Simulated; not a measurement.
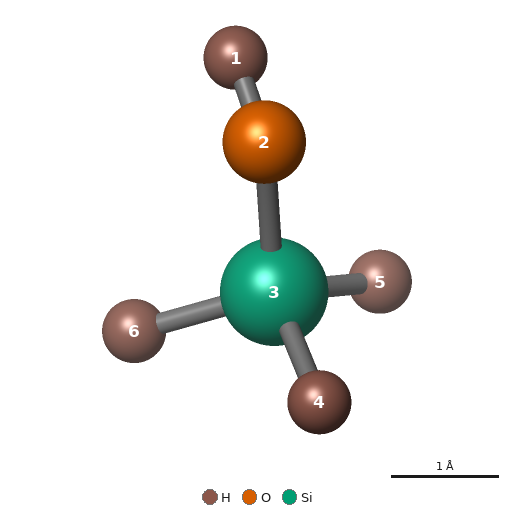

Orthographic view with a scale bar. The geometry was computed by an optimisation with PBE0-D4/def2-TZVP.

Reconstruct the coordinates (Å) as seen: x to the right, y up, z towards the viewer, origin at the mean of the atomic positions.

```xyz
6
H4OSi
H   -0.30   1.81   0.30
O   -0.03   1.02   0.77
Si   0.06  -0.38  -0.08
H    0.48  -1.42   0.88
H    1.05  -0.29  -1.19
H   -1.26  -0.75  -0.68
```

Time and hardware: the PBE0-D4/def2-TZVP relaxation behind this (6 atoms in its input) took 4.8 s on 4 threads of Arm Neoverse V1. The host was shared with other jobs. The program was a development build.
